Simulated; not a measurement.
# Scatterers in a linear C chain, part 2 of 4

Wanted: T(E), conductance and thermopower of the chain with each of a few defects.

DFT RPBE, plane waves, PAW; relaxation of a chain's period (the session's first sound run).

So far. Step 2 (Relaxation of atoms and period): The cell's length comes to 1.287 Å with no moment.

## 3. The wire at its relaxed period

This step: DFT RPBE, plane waves, PAW; channels and complex bands of a perfect chain.

At the relaxed period the Bloch states of the perfect chain are found at each energy: those that move forward count the open channels, and those that decay describe how a disturbance dies away inside the wire itself. An energy step of 0.035 eV is under the 0.039 eV that the program asks for its thermal average at 300 K.

File input.yaml:

```yaml
crystal:
  lattice:
    - [7.5, 0.0, 0.0]
    - [0.0, 7.5, 0.0]
    - [0.0, 0.0, 1.2867277131]
  atoms:
    - { symbol: C, position: [0.5, 0.5, 0.0] }
kpoints:
  mp_grid: { grid: [1, 1, 63] }
scf:
  occupations: { method: fermi_dirac, width: 0.05 }
hamiltonian:
  xc: rpbe
output:
  transmission:
    e_range: [-2, 2]
    de: 0.035
    kmesh: [1, 1]
    reduced_basis: true
    leads: [[0, 0]]
```

Command:

```
$ dft run input.yaml --threads 4 --pin off --max-ram 8192MiB --backend cpu --events-out ev --progress --plain --runs-dir out
```

Numbers of over 12 decimals in the logs are rounded to 6 here.

Output:

```text
[...]
Crystal: 1 atoms, lattice volume = 72.378 Å³
Basis set: ecut = 420 eV, 1405 PW (Γ)
Bands: 6, of which v1, the nominal top of the filled ones, is band 2 counted from 1 (1 counted from 0)
Symmetry: 16 space group operations
[...]
k-points: 32 of 63
[...]
SCF iter   1: F=—  HF=-251.361700 eV  |F-HF|=—  |Δ(HF+E_count)|=         —  Δρ=2.56e-3  dr2=1.70e-3  ethr=1.77e-3  ⟨swp⟩=5.5  Hψ=1633  notcnv=0
[...]
SCF iter   6: F=-251.361294 eV  HF=-251.361294 eV  |F-HF|=6.08e-11  |Δ(HF+E_count)|=   4.36e-9  Δρ=1.54e-7  dr2=7.79e-12  ethr=4.85e-11  ⟨swp⟩=2.8  Hψ=763  notcnv=0
SCF 1 converged in 6 iterations: F = -251.361294 eV  dr2 = 7.79e-12
[...]
transmission: 2 of 12 steps passed
transmission: 4 of 12 steps passed
[...]
transmission: 12 of 12 steps passed
SCF converged after 6 iterations
Free energy (F): -251.361294 eV
[...]
Internal energy: -251.357723 eV  (E = F + TS)
E sigma→0 (E₀):  -251.359508 eV
Entropy (-TS):   -0.003571 eV (-3.571 meV/atom)
Fermi energy:    -3.622395 eV
[...]
--- Band table (eV; the first three rows and the last of 32) ---
[...]
--- Transmission ---
  basis      : 497 plane waves across, 2 finite elements along
  points     : 1, standing for a mesh of 1 x 1
  filling    : by the input's occupations and mesh, since the crystals that have channels conduct as metals do. If one of these is a semiconductor, that mesh has misplaced its level
  energies   : 115 from -2.000000 to 1.990000 eV about the Fermi level, 0.035000 eV apart; the leads are filled to 0.000000 eV, and channels, transmission and decay are at -0.005000 eV
  crystal 0  : C1, at the sites [0, 0], period 1.2867 Å: whole cells are its period
    offset         : up to 0.0000 Å between an atom of the period and one for which it stands
    filled         : 111.2 meV over the level at which it is neutral
    channels       : 2.000000e0 a spin
    conductance    : 2.7549e14 S/m² at 300 K; may be off by some 0.0 % by where its bands' edges are placed, 0.0 % from the distance to neutral
```

It took 3.5 s on 4 threads of AMD EPYC 7B13 (Zen 3), shared host; peak memory 0.4 GiB; 11 s of CPU time.

Reading the cycles: dr2 is the Hartree energy of the density residual (eV), the measure of convergence; HF is the Harris–Foulkes estimate of the energy, which meets the free energy F at convergence.

Numbers from this step:

| Property | Result |
| --- | --- |
| energy at zero smearing | -251.3595 eV |
| channels at the energy nearest the Fermi level, one spin | 2 |
| conductance of the lead as this run defines it | 2.000 G₀ |
| band gap | 0 eV |

The open channels of the lead, one spin stays at 2 for energy from -2 to 1.99 eV.

The slowest values at each energy, most degenerate partners merged, listed up to 1.5 1/Å. Im kz of the slowest decaying states against energy, zero at the Fermi level:

```csv
energy (eV),decay 1 (Å⁻¹),decay 2 (Å⁻¹),decay 3 (Å⁻¹),decay 4 (Å⁻¹)
-2.0000,0.842,1.25,1.45,1.50
-1.7550,0.844,1.22,1.43,1.48
-1.5100,0.845,1.20,1.41,1.45
-1.2650,0.845,1.17,1.38,1.43
-0.9850,0.845,1.14,1.36,1.40
-0.7400,0.844,1.11,1.33,1.38
-0.4950,0.842,1.08,1.31,1.36
-0.2500,0.840,1.05,1.28,1.33
-0.0050,0.837,1.01,1.26,1.31
0.2400,0.834,0.981,1.23,1.28
0.4850,0.830,0.947,1.21,1.26
0.7650,0.824,0.906,1.17,1.23
1.0100,0.819,0.869,1.15,1.20
1.2550,0.813,0.830,1.12,1.18
1.5000,0.789,0.806,1.09,1.15
1.7450,0.746,0.799,1.06,1.12
```

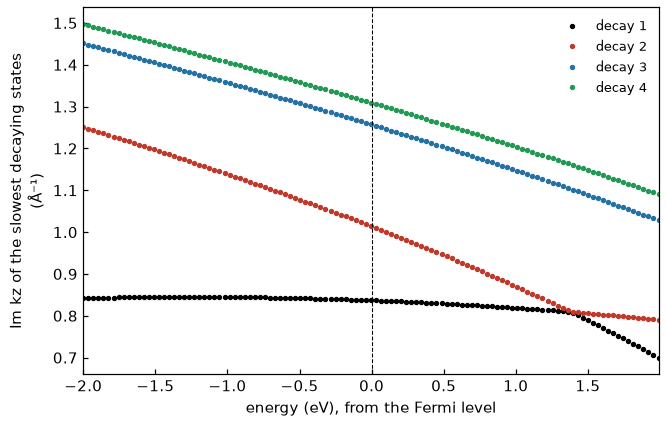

Im kz of the slowest decaying states, plotted against energy.

By hand: the program gives 2.7549 × 10^14 S/m² over the cell's cross-section of 56.25 Å² = 5.625 × 10^-19 m², so one cell conducts 1.550 × 10^-4 S. Divided by G0 = 2e²/h = 7.748 × 10^-5 S this is 2.00 G0, a resistance of 6.45 kΩ.

At the computed energy nearest the Fermi level there are 2 channels a spin, and the thermal average gives 2.00 G₀.

## 4. Relaxing the junction, 16 atoms, defect one C replaced by Cs

This step: DFT RPBE, plane waves, PAW; relaxation of a junction in a chain, ends held.

System of this step: linear C chain, one C replaced by Cs. The cell holds 16 atoms: 15 C and 1 Cs. Its edges and angles: a = 7.500 Å, b = 7.500 Å, c = 23.612 Å, α = 90.0°, β = 90.0°, γ = 90.0°. Regions: held atoms, 7 atoms (7 C); free atoms, 9 atoms (8 C and 1 Cs). Vacuum lies along a and b. The structure's axis is c.

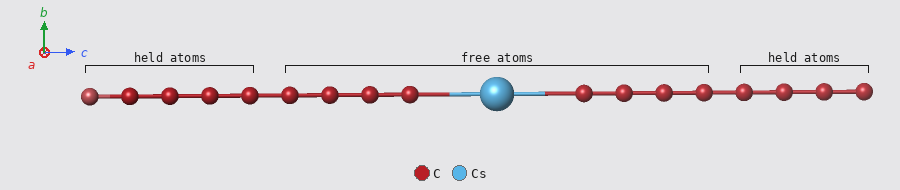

The cell of this step (carbon red, caesium blue). Some periodic images of atoms are drawn too.

9 atoms at the defect are free to relax, while 7 stay where the perfect chain has them, so that the ends still repeat as a lead.

File input.yaml:

```yaml
crystal:
  lattice:
    - [7.5, 0.0, 0.0]
    - [0.0, 7.5, 0.0]
    - [0.0, 0.0, 23.6116434099]
  atoms:
    - { symbol: C, position: [0.5, 0.5, 0.0] }
    - { symbol: C, position: [0.5, 0.5, 0.054495475] }
    - { symbol: C, position: [0.5, 0.5, 0.108990949] }
    - { symbol: C, position: [0.5, 0.5, 0.163486424] }
    - { symbol: C, position: [0.5, 0.5, 0.217981898] }
    - { symbol: C, position: [0.5, 0.5, 0.272477373] }
    - { symbol: C, position: [0.5, 0.5, 0.326972847] }
    - { symbol: C, position: [0.5, 0.5, 0.381468322] }
    - { symbol: Cs, position: [0.5, 0.5, 0.5] }
    - { symbol: C, position: [0.5, 0.5, 0.618531678] }
    - { symbol: C, position: [0.5, 0.5, 0.673027153] }
    - { symbol: C, position: [0.5, 0.5, 0.727522627] }
    - { symbol: C, position: [0.5, 0.5, 0.782018102] }
    - { symbol: C, position: [0.5, 0.5, 0.836513576] }
    - { symbol: C, position: [0.5, 0.5, 0.891009051] }
    - { symbol: C, position: [0.5, 0.5, 0.945504525] }
kpoints:
  mp_grid: { grid: [1, 1, 3] }
scf:
  occupations: { method: fermi_dirac, width: 0.05 }
hamiltonian:
  xc: rpbe
relax:
  constraints: [{ sites: [0, 1, 2, 3, 13, 14, 15] }]
  f_tol: 0.03
  max_steps: 40
```

Output:

```text
[...]
Crystal: 16 atoms, lattice volume = 1328.155 Å³
Basis set: ecut = 420 eV, 25927 PW (Γ), exchange–correlation on 108×108×320 points (8 copies of the dense FFT grid, shifted against one another)
Bands: 51, of which v1, the nominal top of the filled ones, is band 35 counted from 1 (34 counted from 0)
Symmetry: 16 space group operations
[...]
k-points: 2 of 3
[...]
SCF iter   1: F=—  HF=-9448.273313 eV  |F-HF|=—  |Δ(HF+E_count)|=         —  Δρ=4.45e-3  dr2=4.72e-1  ethr=1.77e-3  ⟨swp⟩=14.0  Hψ=707  notcnv=0  defer=5
[...]
SCF iter   8: F=-9448.229992 eV  HF=-9448.229999 eV  |F-HF|=6.81e-6  |Δ(HF+E_count)|=   8.15e-5  Δρ=3.01e-5  dr2=1.71e-5  ethr=3.26e-8  ⟨swp⟩=3.0  Hψ=412  notcnv=0
SCF 1 converged in 8 iterations: F = -9448.229992 eV  dr2 = 1.71e-5
[...]
relax step   1: F+E_penalty+E_count = -9448.22999224 eV  Δ(F+E_penalty+E_count) = +0.000e0 eV  max|allowed force component| = 3.013e0 eV/Å  Δτ_max = 0.0000 Å  (8 SCF iters, dr2 threshold 2.25e-5 eV, accepted)
[...]
SCF iter   8: F=-9448.351359 eV  HF=-9448.351359 eV  |F-HF|=2.78e-7  |Δ(HF+E_count)|=   2.75e-5  Δρ=2.79e-5  dr2=1.09e-5  ethr=1.45e-7  ⟨swp⟩=3.0  Hψ=400  notcnv=0
SCF 2 converged in 8 iterations: F = -9448.351359 eV  dr2 = 1.09e-5
relax step   2: F+E_penalty+E_count = -9448.35135920 eV  Δ(F+E_penalty+E_count) = -1.214e-1 eV  max|allowed force component| = 8.523e-1 eV/Å  Δτ_max = 0.0418 Å  (8 SCF iters, dr2 threshold 1.00e-4 eV, accepted)
SCF iter   1: F=—  HF=-9448.367230 eV  |F-HF|=—  |Δ(HF+E_count)|=         —  Δρ=1.11e-3  dr2=3.75e-2  ethr=5.59e-5  ⟨swp⟩=2.0  Hψ=208  notcnv=0  defer=19
[...]
SCF iter   6: F=-9448.361185 eV  HF=-9448.361182 eV  |F-HF|=3.48e-6  |Δ(HF+E_count)|=   2.77e-5  Δρ=5.07e-5  dr2=3.56e-5  ethr=6.58e-8  ⟨swp⟩=3.5  Hψ=383  notcnv=0
SCF 3 converged in 6 iterations: F = -9448.361185 eV  dr2 = 3.56e-5
relax step   3: F+E_penalty+E_count = -9448.36118499 eV  Δ(F+E_penalty+E_count) = -9.826e-3 eV  max|allowed force component| = 1.947e-2 eV/Å  Δτ_max = 0.0080 Å  (6 SCF iters, dr2 threshold 4.54e-5 eV, accepted)
[...]
SCF iter   7: F=-9448.361201 eV  HF=-9448.361201 eV  |F-HF|=1.08e-9  |Δ(HF+E_count)|=   1.12e-9  Δρ=1.19e-6  dr2=1.94e-8  ethr=1.45e-10  ⟨swp⟩=4.0  Hψ=308  notcnv=0
SCF 4 converged in 7 iterations: F = -9448.361201 eV  dr2 = 1.94e-8
relax step   4: F+E_penalty+E_count = -9448.36120129 eV  Δ(F+E_penalty+E_count) = -1.630e-5 eV  max|allowed force component| = 1.942e-2 eV/Å  Δτ_max = 0.0000 Å  (7 SCF iters, accepted)
SCF converged after 7 iterations
Free energy (F): -9448.361201 eV
[...]
Internal energy: -9448.249471 eV  (E = F + TS)
E sigma→0 (E₀):  -9448.305336 eV
Entropy (-TS):   -0.111730 eV (-6.983 meV/atom)
Fermi energy:    -3.169385 eV
[...]
--- Forces (eV/Å), atoms counted from 1 ---
  atom   1  C     -0.00000000    -0.00000000     0.00000000
  atom   2  C      0.00000000     0.00000000    -0.44000699
  atom   3  C      0.00000000     0.00000000     0.93626442
  atom   4  C      0.00000000     0.00000000    -1.73072180
  atom   5  C      0.00000000     0.00000000     0.01942076
  atom   6  C      0.00000000     0.00000000     0.01053173
  atom   7  C      0.00000000     0.00000000    -0.00039481
  atom   8  C      0.00000000     0.00000000     0.01208860
  atom   9  Cs     0.00000000     0.00000000     0.00000000
  atom  10  C      0.00000000     0.00000000    -0.01208860
  atom  11  C      0.00000000     0.00000000     0.00039481
  atom  12  C      0.00000000     0.00000000    -0.01053173
  atom  13  C      0.00000000     0.00000000    -0.01942076
  atom  14  C      0.00000000     0.00000000     1.73072180
  atom  15  C      0.00000000     0.00000000    -0.93626442
  atom  16  C      0.00000000     0.00000000     0.44000699
  max |Σ_I F_I| component: 2.22e-16 eV/Å
--- Relaxed structure (4 steps of the walk, 4 accepted, 0 SCFs on fresh bases) ---
  F+E_penalty+E_count = -9448.36120129 eV   max|allowed force component| = 1.942e-2 eV/Å
  atoms:
    - { symbol: C, position: [0.5, 0.5, 0.0] }
    - { symbol: C, position: [0.5, 0.5, 0.054495] }
    - { symbol: C, position: [0.5, 0.5, 0.108991] }
    - { symbol: C, position: [0.5, 0.5, 0.163486424] }
    - { symbol: C, position: [0.5, 0.5, 0.217918] }
    - { symbol: C, position: [0.5, 0.5, 0.271057] }
    - { symbol: C, position: [0.5, 0.5, 0.326354] }
    - { symbol: C, position: [0.5, 0.5, 0.379805] }
    - { symbol: Cs, position: [0.5, 0.5, 0.500000] }
    - { symbol: C, position: [0.5, 0.5, 0.620195] }
    - { symbol: C, position: [0.5, 0.5, 0.673646] }
    - { symbol: C, position: [0.5, 0.5, 0.728943] }
    - { symbol: C, position: [0.5, 0.5, 0.782082] }
    - { symbol: C, position: [0.5, 0.5, 0.836513576] }
    - { symbol: C, position: [0.5, 0.5, 0.891009] }
    - { symbol: C, position: [0.5, 0.5, 0.945505] }
```

It took 14 s on 4 threads; peak memory 1.4 GiB.

The steps of the relaxation:

| step | energy less that of the first step (eV) | largest force component (eV/Å) |
| --- | --- | --- |
| 1 | 0.0000 | 3.0129 |
| 2 | -0.1214 | 0.8523 |
| 3 | -0.1312 | 0.0195 |
| 4 | -0.1312 | 0.0194 |

The run keeps the 16 symmetry operations that it works with, so distortions that break them were not tested.

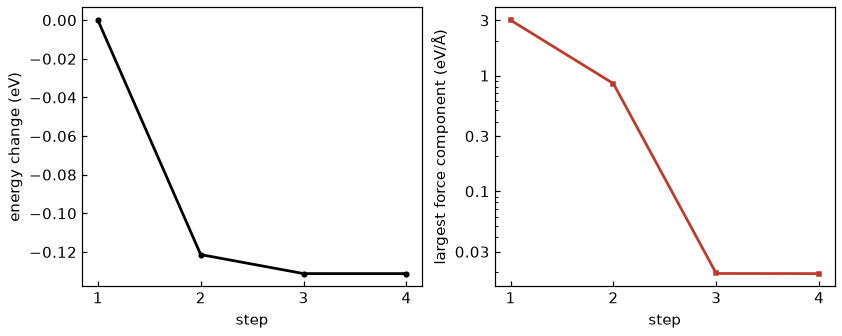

Energy and largest force along the relaxation.

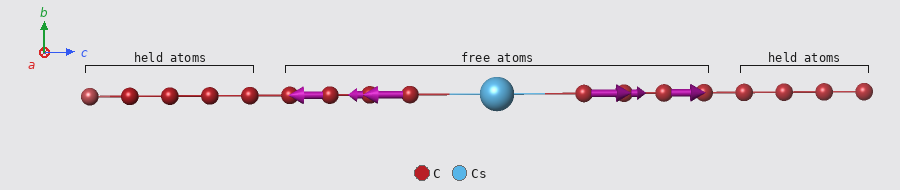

Displacements in the relaxation, exaggerated; the longest in the cell stands for 0.04 Å. Some periodic images of atoms are drawn too.

The atoms that moved most (Å):

| atom | dx | dy | dz | length |
| --- | --- | --- | --- | --- |
| C8 | 0.000 | 0.000 | -0.039 | 0.039 |
| C10 | 0.000 | 0.000 | 0.039 | 0.039 |
| C6 | 0.000 | 0.000 | -0.034 | 0.034 |
| C12 | 0.000 | 0.000 | 0.034 | 0.034 |
| C7 | 0.000 | 0.000 | -0.015 | 0.015 |
| C11 | 0.000 | 0.000 | 0.015 | 0.015 |

The relaxed structure:

```cif
data_structure
_symmetry_space_group_name_H-M 'P 1'
_symmetry_Int_Tables_number 1
_cell_length_a 7.5000
_cell_length_b 7.5000
_cell_length_c 23.6116
_cell_angle_alpha 90.000
_cell_angle_beta 90.000
_cell_angle_gamma 90.000
_cell_volume 1328.15
loop_
_atom_site_label
_atom_site_type_symbol
_atom_site_fract_x
_atom_site_fract_y
_atom_site_fract_z
_atom_site_occupancy
C1 C 0.50000 0.50000 0.00000 1
C2 C 0.50000 0.50000 0.05450 1
C3 C 0.50000 0.50000 0.10899 1
C4 C 0.50000 0.50000 0.16349 1
C5 C 0.50000 0.50000 0.21792 1
C6 C 0.50000 0.50000 0.27106 1
C7 C 0.50000 0.50000 0.32635 1
C8 C 0.50000 0.50000 0.37981 1
Cs9 Cs 0.50000 0.50000 0.50000 1
C10 C 0.50000 0.50000 0.62019 1
C11 C 0.50000 0.50000 0.67365 1
C12 C 0.50000 0.50000 0.72894 1
C13 C 0.50000 0.50000 0.78208 1
C14 C 0.50000 0.50000 0.83651 1
C15 C 0.50000 0.50000 0.89101 1
C16 C 0.50000 0.50000 0.94550 1
```

This step gave:

```
energy at zero smearing : -9448.3053 eV
```

The largest force component on a free atom ends at 0.019 eV/Å, under the limit of 0.03. Cs ends nearest to C at 2.84 Å and C at 2.84 Å.

## 5. The open system, 16 atoms, defect one C replaced by Cs

This step: DFT RPBE, plane waves, PAW; transmission of a junction in a chain.

The cell is now read as a scatterer between two semi-infinite leads, named by two sites one period apart. The scattering states in its self-consistent potential are matched to the leads' states at each energy. One point across is taken, as for a wire in vacuum.

File input.yaml:

```yaml
crystal:
  lattice:
    - [7.5, 0.0, 0.0]
    - [0.0, 7.5, 0.0]
    - [0.0, 0.0, 23.6116434099]
  atoms:
    - { symbol: C, position: [0.5, 0.5, 0.0] }
    - { symbol: C, position: [0.5, 0.5, 0.054495475] }
    - { symbol: C, position: [0.5, 0.5, 0.108990949] }
    - { symbol: C, position: [0.5, 0.5, 0.163486424] }
    - { symbol: C, position: [0.5, 0.5, 0.2179176924] }
    - { symbol: C, position: [0.5, 0.5, 0.2710567648] }
    - { symbol: C, position: [0.5, 0.5, 0.3263541807] }
    - { symbol: C, position: [0.5, 0.5, 0.3798051995] }
    - { symbol: Cs, position: [0.5, 0.5, 0.5] }
    - { symbol: C, position: [0.5, 0.5, 0.6201948005] }
    - { symbol: C, position: [0.5, 0.5, 0.6736458193] }
    - { symbol: C, position: [0.5, 0.5, 0.7289432352] }
    - { symbol: C, position: [0.5, 0.5, 0.7820823076] }
    - { symbol: C, position: [0.5, 0.5, 0.836513576] }
    - { symbol: C, position: [0.5, 0.5, 0.891009051] }
    - { symbol: C, position: [0.5, 0.5, 0.945504525] }
kpoints:
  mp_grid: { grid: [1, 1, 6] }
scf:
  occupations: { method: fermi_dirac, width: 0.05 }
hamiltonian:
  xc: rpbe
output:
  transmission:
    e_range: [-2, 2]
    de: 0.035
    kmesh: [1, 1]
    reduced_basis: true
    leads: [[15, 0]]
  dos: { projected: true, e_range: [-4, 3] }
  write_potential: true
  write_density: true
  volumetric_format: npy
```

Output:

```text
[...]
Crystal: 16 atoms, lattice volume = 1328.155 Å³
Basis set: ecut = 420 eV, 25927 PW (Γ)
Bands: 51, of which v1, the nominal top of the filled ones, is band 35 counted from 1 (34 counted from 0)
Symmetry: 16 space group operations
[...]
k-points: 4 of 6
[...]
SCF iter   1: F=—  HF=-9448.402362 eV  |F-HF|=—  |Δ(HF+E_count)|=         —  Δρ=4.38e-3  dr2=4.51e-1  ethr=1.77e-3  ⟨swp⟩=13.2  Hψ=1354  notcnv=0  defer=13
[...]
SCF iter  13: F=-9448.361016 eV  HF=-9448.361016 eV  |F-HF|=1.09e-8  |Δ(HF+E_count)|=   1.42e-9  Δρ=1.61e-6  dr2=4.23e-8  ethr=1.45e-10  ⟨swp⟩=18.0  Hψ=1173  notcnv=0
SCF 1 converged in 13 iterations: F = -9448.361016 eV  dr2 = 4.23e-8
[...]
transmission: 30 of 180 steps passed
transmission: 60 of 180 steps passed
[...]
transmission: 180 of 180 steps passed
WARN: The output density's exchange-correlation potential varies sharply where the density is thin. Do not read a vacuum level from v_tot or v_xc, or from such a field of the output density. On a cell that repeats whose density bears no net charge and no dipole along the vacuum's axis use v_es (v_loc + v_h of the components); under efield.dipole_correction with no amplitude use v_es + v_field, which holds any externa [...]
SCF converged after 13 iterations
Free energy (F): -9448.361016 eV
[...]
Internal energy: -9448.249256 eV  (E = F + TS)
E sigma→0 (E₀):  -9448.305136 eV
Entropy (-TS):   -0.111760 eV (-6.985 meV/atom)
Fermi energy:    -3.169344 eV
[...]
--- Band table (eV) ---
  k-point 0: bands = [... 31 lower, -4.7018, -4.2700, -4.2700, -3.1277, -3.1277, -1.6155, -1.6155, -0.5323, ... 12 higher]
  k-point 1: bands = [... 31 lower, -4.7018, -4.2747, -4.2747, -3.1209, -3.1209, -1.6280, -1.6280, -0.5323, ... 12 higher]
  k-point 2: bands = [... 31 lower, -4.7018, -4.2840, -4.2840, -3.1071, -3.1071, -1.6526, -1.6526, -0.5323, ... 12 higher]
  k-point 3: bands = [... 31 lower, -4.7018, -4.2886, -4.2886, -3.1001, -3.1001, -1.6647, -1.6647, -0.5323, ... 12 higher]
--- Transmission ---
  basis      : 497 plane waves across, 30 finite elements along
  points     : 1, standing for a mesh of 1 x 1
[...]
crystal 0  : C1, at the sites [15, 0], period 1.2867 Å, over 11.58 Å; its Hamiltonian steps by up to 31.5 meV: too much for a lead, lay more layers or, if its atoms are ordered, name the step of that order
[...]
filled         : 222.4 meV over the level at which it is neutral
    channels       : 2.000000e0 a spin
[...]
junction   : crystal 0 to crystal 0, 0.11 to 22.44 Å
    transmission   : 2.161401e-3 a spin
    error estimate : 4.243880e-7 a spin from the reduction of the transverse basis, at the most 1.171541e-6 at 1.955000 eV
    conductance    : 2.9806e11 S/m² at 300 K (2.9809e11 on every other energy)
    error estimate : 0.0 % from the energy spacing and 0.0 % from band edges of the leads and from resonances (wavevectors taken as independent; lower de), 0.0 % from the reduction of the transverse basis, 1.2 % from the steps of its leads' Hamiltonians or their offsets (lay more layers), 4.0 % from the distance to neutral
    resistance     : 3.3514e0 Ω µm² beyond half of each lead's own
```

The job ended after 23 s (4 threads; peak memory 2 GiB).

Numbers from this step:

| Quantity | Value |
| --- | --- |
| energy at zero smearing | -9448.3051 eV |
| transmission at the energy nearest the Fermi level, one spin | 0.002161 |
| step of the lead's Hamiltonian | 31.5 meV |
| conductance of the junction | 0.002164 G₀ |

Table of transmission, one spin by energy, zero at the Fermi level:

```
energy (eV)  transmission, one spin
     -2.000                  7.1e-4
     -1.790                  8.6e-4
     -1.615                  1.0e-3
     -1.405                 0.00119
     -1.195                 0.00139
     -0.985                 0.00160
     -0.810                 0.00175
     -0.600                 0.00189
     -0.390                 0.00201
     -0.215                 0.00208
     -0.005                 0.00216
      0.205                 0.00226
      0.415                 0.00239
      0.590                 0.00255
      0.800                 0.00281
      1.010                 0.00318
      1.185                 0.00360
      1.395                 0.00429
      1.605                 0.00523
      1.815                 0.00652
```

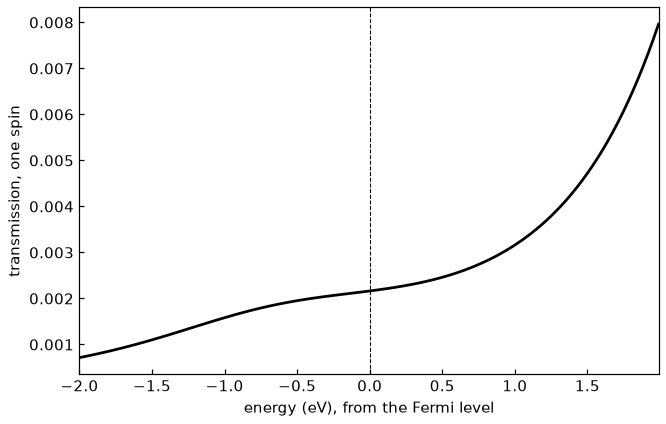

Transmission, one spin, plotted against energy.

The open channels of the lead, one spin stays at 2 for energy from -2 to 1.99 eV.

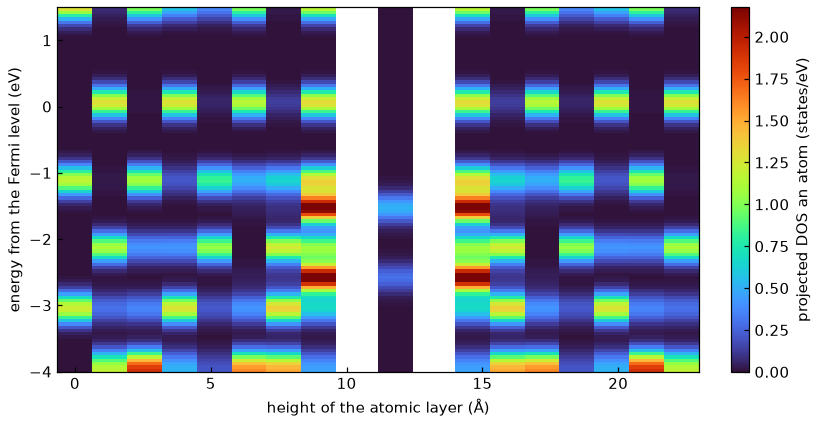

Projected DOS an atom over height of the atomic layer and energy from the Fermi level. Layers: C C C C C C C C Cs C C C C C C C (hydrogen named only where alone); broadened by a Gaussian of 0.15 eV, since few k-points sample the long cell.

By hand: the program gives 2.9806 × 10^11 S/m² over the cell's cross-section of 56.25 Å² = 5.625 × 10^-19 m², so one cell conducts 1.677 × 10^-7 S. Divided by G0 = 2e²/h = 7.748 × 10^-5 S this is 0.00216 G0, a resistance of 5964 kΩ.

The conductance is 0.00216 G₀, with 2 channels a spin open in the lead. The lead's Hamiltonian steps by 31.5 meV, which the program calls too much for a lead.

(Part 2 of 4 ends here.)

[Logs are printed without paths, hosts, clocks, repeated set-up lines and the standing remarks that a program may print on its own settings, such as how far it seeks lower states.]

[Hosts, paths, dates, database ids (printed as entryN), source tags and the programs' standing remarks are cut or masked in the printed files.]
